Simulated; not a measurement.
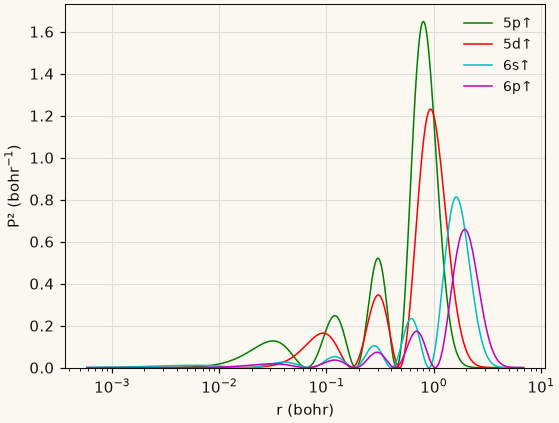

The radon ion Rn³⁺; electrons: [Xe] 4f14 5d10 6s2 6p3 (high spin). Theory: scalar-relativistic Kohn-Sham, PBE, spin-polarised, spherical densities, point nucleus (computed with the in-house radial solver).

The plot shows the radial probability densities P² of 6p up, 6s up, 5d up and 5p up.

Question: What does the plot show?

Answer: 5p up: outer maximum at 0.800 bohr, ⟨r⟩ = 0.870 bohr, 3 nodes, eigenvalue −159.1 eV; 5d up: outer maximum at 0.934 bohr, ⟨r⟩ = 1.07 bohr, 2 nodes, eigenvalue −77.5 eV; 6s up: outer maximum at 1.62 bohr, ⟨r⟩ = 1.78 bohr, 5 nodes, eigenvalue −51.9 eV; 6p up: outer maximum at 1.95 bohr, ⟨r⟩ = 2.15 bohr, 4 nodes, eigenvalue −35.6 eV.

Timing: the run behind this took 0.51 s on one thread (processor not recorded).
